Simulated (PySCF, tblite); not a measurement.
# C₅H₁₀GaN: geometry, infrared bands and NMR shifts

Aim: predict the infrared bands and NMR shifts of C₅H₁₀GaN (`CC#[C][GaH][N](C)C`).

Computed with tblite 0.8.0 and PySCF 2.14.0, with density-fitted response routines of our own, on a single molecule in the gas phase. Atoms are numbered from 0 throughout.

### 1 The molecule as given

17 atoms, charge 0, multiplicity 1; geometry from: force field or distance geometry start.

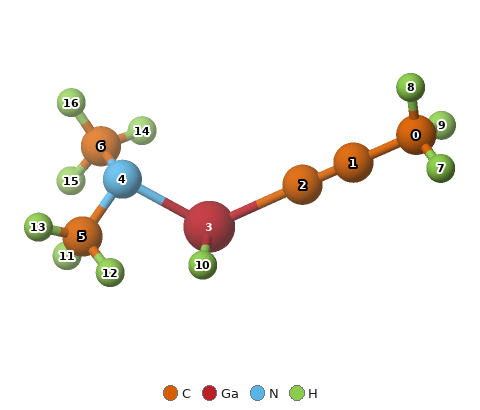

The starting geometry (carbon orange, gallium red, nitrogen blue, hydrogen green), atoms numbered.

### 2 Optimising the geometry with GFN2-xTB

The job: settings as JSON, then the geometry in Å.

```
{"job": {"kind": "relax", "xc": "GFN2-xTB", "basis": "xTB"}, "charge": 0, "multiplicity": 1}
C      4.435400    -0.604400     0.272000
C      2.988400    -0.589400    -0.023300
C      1.821900    -0.574300    -0.254300
Ga    -0.327600    -0.558400    -0.707900
N     -1.741400     0.430200     0.415900
C     -2.864500    -0.420300     0.057100
C     -2.082400     1.775400    -0.043600
H      4.779900    -1.646000     0.286900
H      4.661900    -0.141800     1.267300
H      4.900000     0.024600    -0.485900
H     -0.546700    -2.056400     0.050000
H     -3.379700    -0.072300    -0.863700
H     -2.478200    -1.461800    -0.041800
H     -3.620300    -0.461200     0.850500
H     -1.235800     2.259500    -0.573600
H     -2.937500     1.677400    -0.736500
H     -2.380400     2.431200     0.819900
```

Started as:

```console
$ OMP_NUM_THREADS=1 python probes_run.py task.json out
```

One launch serves the whole session: the jobs run in the order shown.

The program printed:

```text
step      E/eV     max force
  0    -538.10100    3.448
  1    -538.19678    6.384
  2    -538.56266    2.270
  3    -538.90319    2.579
  4    -539.07013    1.934
  5    -539.22131    1.329
  6    -539.32486    0.831
  7    -539.39857    0.879
  8    -539.44688    0.542
  9    -539.47102    0.448
 10    -539.48379    0.448
 11    -539.50406    0.513
 12    -539.53023    0.547
 13    -539.55527    0.436
 14    -539.57473    0.358
 15    -539.59314    0.349
 16    -539.60971    0.311
 17    -539.62441    0.353
 18    -539.63465    0.327
 19    -539.64118    0.180
 20    -539.64630    0.187
 21    -539.65115    0.163
 22    -539.65592    0.244
 23    -539.66095    0.246
 24    -539.66619    0.169
 25    -539.67060    0.166
 26    -539.67385    0.145
 27    -539.67674    0.163
 28    -539.67928    0.131
 29    -539.68160    0.116
 30    -539.68381    0.109
 31    -539.68580    0.150
 32    -539.68787    0.163
 33    -539.69052    0.159
 34    -539.69372    0.147
 35    -539.69696    0.168
 36    -539.70017    0.169
 37    -539.70383    0.178
 38    -539.70851    0.208
 39    -539.71373    0.189
 40    -539.71770    0.106
 41    -539.72016    0.108
 42    -539.72213    0.114
 43    -539.72432    0.124
 44    -539.72654    0.108
 45    -539.72830    0.099
 46    -539.72958    0.093
 47    -539.73079    0.150
 48    -539.73234    0.139
 49    -539.73495    0.127
 50    -539.73709    0.117
 51    -539.73916    0.112
 52    -539.74150    0.171
 53    -539.74455    0.177
 54    -539.74820    0.208
 55    -539.75225    0.262
 56    -539.75117    0.452
 57    -539.75919    0.259
 58    -539.76110    0.154
 59    -539.76442    0.109
 60    -539.76589    0.132
 61    -539.76800    0.083
 62    -539.76936    0.105
 63    -539.77057    0.076
 64    -539.77184    0.081
 65    -539.77382    0.093
 66    -539.77574    0.096
 67    -539.77721    0.097
 68    -539.77817    0.091
 69    -539.77926    0.093
 70    -539.78072    0.117
 71    -539.78202    0.102
 72    -539.78282    0.064
 73    -539.78339    0.055
 74    -539.78402    0.060
 75    -539.78481    0.077
 76    -539.78571    0.071
 77    -539.78662    0.084
 78    -539.78754    0.068
 79    -539.78856    0.084
 80    -539.78969    0.134
 81    -539.79107    0.107
 82    -539.79253    0.117
 83    -539.79392    0.095
 84    -539.79484    0.058
 85    -539.79542    0.086
 86    -539.79586    0.061
 87    -539.79619    0.034
 88    -539.79634    0.025
 89    -539.79642    0.023
 90    -539.79648    0.022
 91    -539.79658    0.019
 92    -539.79673    0.032
 93    -539.79693    0.041
 94    -539.79714    0.039
 95    -539.79732    0.025
 96    -539.79745    0.023
 97    -539.79753    0.020
 98    -539.79757    0.014
 99    -539.79760    0.013
100    -539.79762    0.013
101    -539.79764    0.012
102    -539.79767    0.012
103    -539.79770    0.013
104    -539.79773    0.012
105    -539.79775    0.010
106    -539.79777    0.012
107    -539.79779    0.009
```

Hardware: 1 thread of Arm Neoverse N1, shared host.

Along the way: (not every step is listed)

```
step  energy from step 0 (eV)  largest force (eV/Å)
   0                   0.0000                3.4477
   1                  -0.0958                6.3835
   2                  -0.4617                2.2702
   3                  -0.8022                2.5795
   4                  -0.9691                1.9343
   5                  -1.1203                1.3291
   6                  -1.2239                0.8312
   7                  -1.2976                0.8793
   8                  -1.3459                0.5418
  17                  -1.5234                0.3526
  26                  -1.5729                0.1447
  35                  -1.5960                0.1677
  44                  -1.6255                0.1076
  53                  -1.6436                0.1773
  62                  -1.6684                0.1048
  71                  -1.6810                0.1016
  80                  -1.6887                0.1337
  89                  -1.6954                0.0226
  98                  -1.6966                0.0139
 102                  -1.6967                0.0117
 103                  -1.6967                0.0127
 104                  -1.6967                0.0124
 105                  -1.6967                0.0102
 106                  -1.6968                0.0117
 107                  -1.6968                0.0088
```

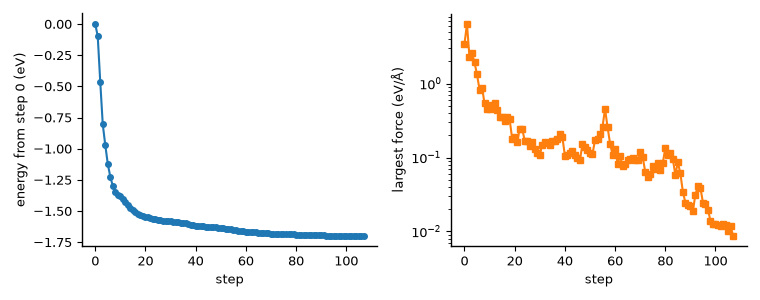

Energy and force, step by step.

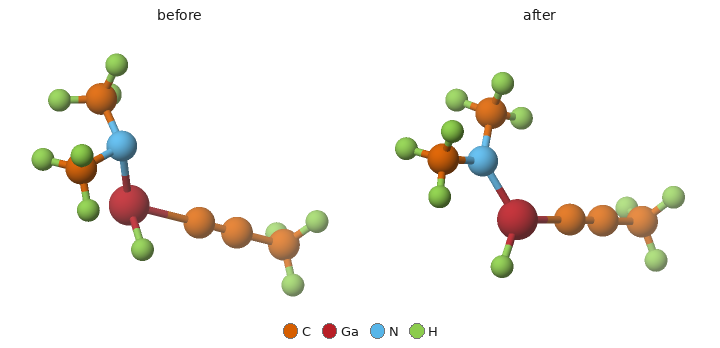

Before and after, at one scale.

Distances of close pairs at the start and the end, largest changes first:

```
   bond  before (Å)  after (Å)  change (Å)
 C2–Ga3       2.197      1.944      -0.253
 Ga3–N4       2.059      1.828      -0.231
Ga3–H10       1.693      1.551      -0.142
  C0–H8       1.121      1.090      -0.031
  C0–C1       1.477      1.448      -0.029
 C6–H16       1.125      1.098      -0.027
  C1–C2       1.189      1.212      +0.023
 C5–H12       1.115      1.096      -0.020
```

The end geometry stands in the next job.

### 3 Infrared spectrum with GFN2-xTB

The job: settings as JSON, then the geometry in Å.

```
{"job": {"kind": "ir", "xc": "GFN2-xTB", "basis": "xTB"}, "charge": 0, "multiplicity": 1}
C      4.088568    -0.129857     0.133632
C      2.684400    -0.479367     0.091813
C      1.506321    -0.762164     0.056990
Ga    -0.371078    -1.265710     0.007115
N     -1.661286     0.028820    -0.025986
C     -3.072209    -0.294228    -0.068555
C     -1.387534     1.449994    -0.024436
H      4.699112    -1.029812     0.064573
H      4.316175     0.381875     1.068542
H      4.333268     0.528792    -0.699461
H     -0.890429    -2.726657    -0.005343
H     -3.545845     0.099183    -0.977436
H     -3.183856    -1.384159    -0.060094
H     -3.603176     0.119638     0.798642
H     -0.303796     1.597387     0.009005
H     -1.780041     1.934878    -0.927980
H     -1.835591     1.943415     0.847993
```

The program printed:

```text
mode    cm-1     km/mol
  1     -20.7      0.00
  2      43.6      0.41
  3      48.8      0.30
  4     134.8      6.47
  5     142.3      5.44
  6     154.5     20.73
  7     226.7     21.90
  8     250.2      6.96
  9     266.7      6.90
 10     292.2     13.78
 11     312.0      0.15
 12     313.7      3.86
 13     331.6     69.81
 14     375.6     43.08
 15     510.3     37.92
 16     575.6    195.94
 17     962.5     71.19
 18    1013.3      7.05
 19    1013.8      6.60
 20    1042.1      0.21
 21    1049.7      0.34
 22    1091.3      0.00
 23    1118.2      0.38
 24    1185.7     47.05
 25    1238.0      8.77
 26    1380.1      2.08
 27    1406.1      0.93
 28    1412.5      2.59
 29    1447.1      7.37
 30    1447.3      7.49
 31    1461.2      1.43
 32    1467.9      6.78
 33    1496.4     14.16
 34    1502.7      2.35
 35    1690.8    405.43
 36    2254.2    190.37
 37    2867.2    114.62
 38    2868.3     35.17
 39    2895.0     21.64
 40    2901.9    166.87
 41    2920.5     36.33
 42    2940.9     35.94
 43    3005.0     16.66
 44    3005.9     16.20
 45    3011.5     23.06
```

Hardware: 1 thread of Arm Neoverse N1, shared host.

The strongest bands and the atoms that carry them (share of the mass-weighted mode):

```
cm⁻¹  km/mol                                   atoms
 332    69.8                                H10 86 %
 576   195.9                                H10 94 %
 962    71.2     C5 23 %, N4 23 %, C6 22 %, H12 16 %
1186    47.0               N4 59 %, C6 18 %, C5 17 %
1691   405.4                                H10 98 %
2254   190.4                        C1 56 %, C2 43 %
2867   114.6                      H15 44 %, H16 41 %
2902   166.9  H13 28 %, H11 28 %, H16 21 %, H15 20 %
```

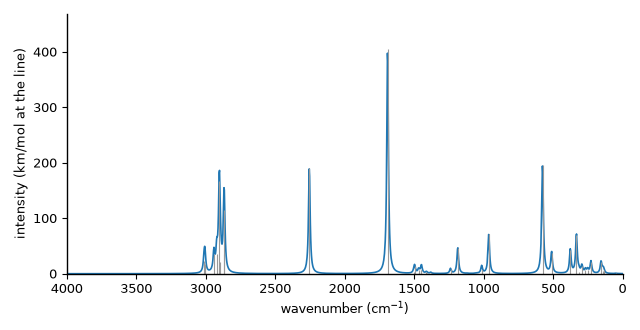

The infrared spectrum from these modes, unscaled. Lines are broadened to a width of 14 cm⁻¹ (Lorentzian).

### 4 Nuclear shieldings: PBE0/pcSseg-1

Settings changed since step 3:

```diff
@@ -1,2 +1,2 @@
-{"job": {"kind": "ir", "xc": "GFN2-xTB", "basis": "xTB"}, "charge": 0, "multiplicity": 1}
+{"job": {"kind": "nmr", "xc": "PBE0", "basis": "pcSseg-1"}, "charge": 0, "multiplicity": 1}
 C      4.088568    -0.129857     0.133632
```

Level: GIAO PBE0/pcSseg-1 NMR shielding, non-relativistic, gas phase.

The program printed:

```text
coarse grid: 63160 points
cycle   1  E = -2175.1857157599  dE =  5.361e-02  |g| = 1.073e+00  |ddm| = 4.051e+00
cycle   2  E = -2175.0509541223  dE =  1.348e-01  |g| = 1.381e+00  |ddm| = 1.839e+00
cycle   3  E = -2175.3004280731  dE = -2.495e-01  |g| = 2.390e-01  |ddm| = 1.182e+00
cycle   4  E = -2175.3119253157  dE = -1.150e-02  |g| = 8.042e-02  |ddm| = 2.208e-01
cycle   5  E = -2175.3131121819  dE = -1.187e-03  |g| = 1.408e-02  |ddm| = 7.786e-02
cycle   6  E = -2175.3131400362  dE = -2.785e-05  |g| = 7.773e-03  |ddm| = 1.639e-02
cycle   7  E = -2175.3131533682  dE = -1.333e-05  |g| = 2.579e-03  |ddm| = 6.670e-03
cycle   8  E = -2175.3131550551  dE = -1.687e-06  |g| = 3.938e-04  |ddm| = 1.952e-03
final grid: 134048 points
cycle   9  E = -2175.3131272558  dE =  1.014e-08  |g| = 5.715e-04  |ddm| = 2.674e-03
cycle  10  E = -2175.3131269991  dE =  2.567e-07  |g| = 1.156e-03  |ddm| = 1.170e-03
cycle  11  E = -2175.3131273375  dE = -3.384e-07  |g| = 1.453e-04  |ddm| = 8.102e-04
cycle  12  E = -2175.3131273428  dE = -5.279e-09  |g| = 1.101e-05  |ddm| = 1.254e-04
cycle  13  E = -2175.3131273428  dE = -1.182e-11  |g| = 3.327e-06  |ddm| = 1.083e-05
converged SCF energy = -2175.3131273428

GIAO shielding tensors (ppm)
atom      isotropic    diamagn.    paramagn.     s11        s22        s33       span
  0 C      180.783     251.253     -70.470    172.408    172.551    197.389     24.981
  1 C       72.190     275.001    -202.811    -25.172    -24.345    266.087    291.259
  2 C       96.631     263.248    -166.618      7.129     12.661    270.102    262.973
  3 Ga    1381.482    2642.652   -1261.170   1302.439   1378.712   1463.297    160.858
  4 N      156.032     331.428    -175.396     25.499    220.986    221.611    196.112
  5 C      140.787     241.635    -100.848    115.633    124.265    182.463     66.830
  6 C      141.213     247.338    -106.125    115.642    126.420    181.578     65.935
  7 H       29.636      25.548       4.089     24.502     27.901     36.505     12.003
  8 H       29.635      28.925       0.709     24.584     28.038     36.282     11.698
  9 H       29.638      29.335       0.302     24.556     28.082     36.274     11.718
 10 H       26.625      29.933      -3.308     20.457     21.843     37.574     17.118
 11 H       28.807      27.644       1.163     24.375     26.368     35.678     11.303
 12 H       28.036      28.699      -0.663     22.998     27.542     33.567     10.569
 13 H       28.822      27.608       1.215     24.424     26.366     35.677     11.254
 14 H       27.677      33.120      -5.443     21.892     28.844     32.296     10.404
 15 H       28.868      30.841      -1.973     24.837     26.206     35.561     10.724
 16 H       28.876      30.807      -1.931     24.850     26.215     35.563     10.713
```

Run time: 59 s. Hardware: 1 thread of Arm Neoverse N1, shared host; peak memory 0.99 GiB.

Shifts follow as δ = σ(reference) − σ, with reference shieldings (ppm) from runs at the same level and on the same kind of geometry: 1H TMS 31.72, 13C TMS 186.9, 15N NH3 267.7. The references are single molecules in the gas phase, so shifts against H2O, NH3, PH3, H3PO4 or CFCl3 are not on the usual liquid scales and can be off by tens of ppm. Atoms listed in one row are averaged.

```
                       atoms                              environment  σ (ppm)  δ (ppm)
                          C1                            alkyne carbon     72.2    114.7
                          C2                            alkyne carbon     96.6     90.3
                      C5, C6                methyl carbon bonded to N    141.0     45.9
                          C0                propargylic methyl carbon    180.8      6.1
                         H10          hydrogen on a Ga bonded to C, N    26.62     5.09
H11, H12, H13, H14, H15, H16  hydrogen on a methyl carbon bonded to N    28.51     3.20
                  H7, H8, H9  hydrogen on a propargylic methyl carbon    29.64     2.08
                         Ga3                     Ga bonded to C, N, H     1381        –
                          N4               nitrogen bonded to 2 C, Ga    156.0    111.7
```

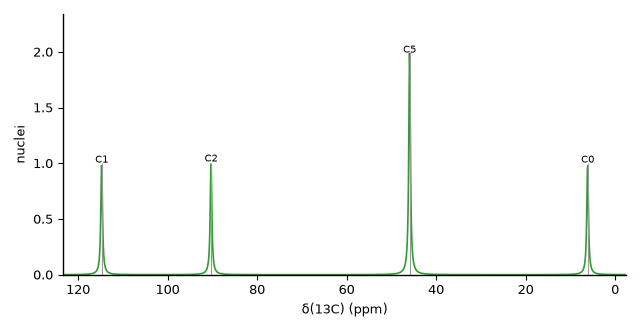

13C lines at the computed shifts, without couplings. Lines are broadened to a width of 0.43 ppm (Lorentzian).

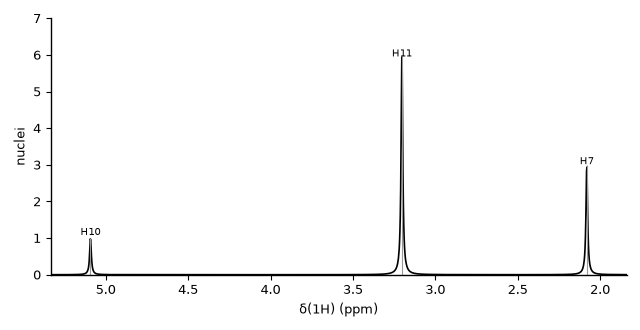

1H lines at the computed shifts, without couplings. Lines are broadened to a width of 0.01 ppm (Lorentzian).

The run also stored atomic charges by several schemes (e):

```
 atoms  Mulliken    IAO  Hirshfeld  ESP fit
    C0     -0.15  -0.44      -0.10    -0.54
    C1     -0.16  -0.01      -0.04     0.29
    C2     -0.49  -0.36      -0.23    -0.65
   Ga3      0.81   0.65       0.44     0.76
    N4     -0.89  -0.43      -0.19    -0.23
C5, C6     -0.05  -0.29      -0.08    -0.35
```

Hirshfeld charges:

C0 -0.10; C1 -0.04; C2 -0.23; Ga3 0.44; N4 -0.19; C5 -0.08; C6 -0.08; H7 0.06; H8 0.06; H9 0.06; H10 -0.12; H11 0.03; H12 0.04; H13 0.03; H14 0.04; H15 0.03; H16 0.03

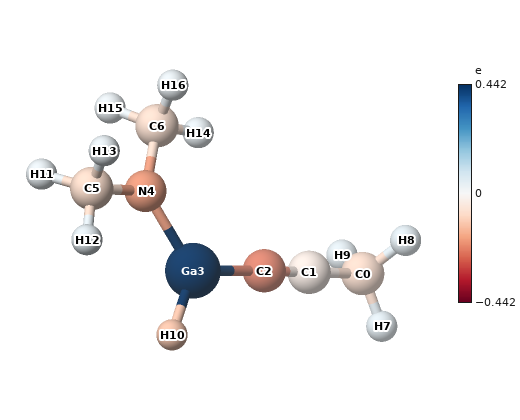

Hirshfeld charges, as colours on the atoms.

Mayer bond orders: C0–C1 1.16, C1–C2 2.59, C2–Ga3 0.85, Ga3–N4 0.94, N4–C5 0.96, N4–C6 0.96.

### 5 Outcome

| quantity | value |
| --- | --- |
| strongest single infrared mode (GFN2-xTB) | 1691 cm⁻¹, 405 km/mol |
| zero-point energy (GFN2-xTB) | 81.6 kcal/mol |
| 13C shifts against TMS (PBE0/pcSseg-1, means over atoms taken as alike) | 114.7, 90.3, 45.9, 6.1 ppm |
| 1H shifts against TMS (PBE0/pcSseg-1, means over atoms taken as alike) | 5.09, 3.20, 2.08 ppm |
| 15N shifts against NH3 (PBE0/pcSseg-1) | 111.7 ppm |
| shieldings of Ga (PBE0/pcSseg-1) | Ga3 1381.5 ppm |

In words: Over 107 steps the energy fell by 1.697 eV; of the close pairs, C2–Ga3 changed most, 2.197 to 1.944 Å. The lowest mode is imaginary (21i cm⁻¹), so the xTB geometry is not a minimum. The strongest single mode, at 1691 cm⁻¹, moves mainly H10. GFN2-xTB is a fitted tight-binding method: band positions and strengths are rough. Its intensities can rank the bands wrongly. At PBE0/pcSseg-1: The widest tensor belongs to C1: span 291 ppm, with a paramagnetic part of -203 ppm. Spin-orbit coupling is left out, which matters for shieldings and couplings at and beside the heavy atoms.
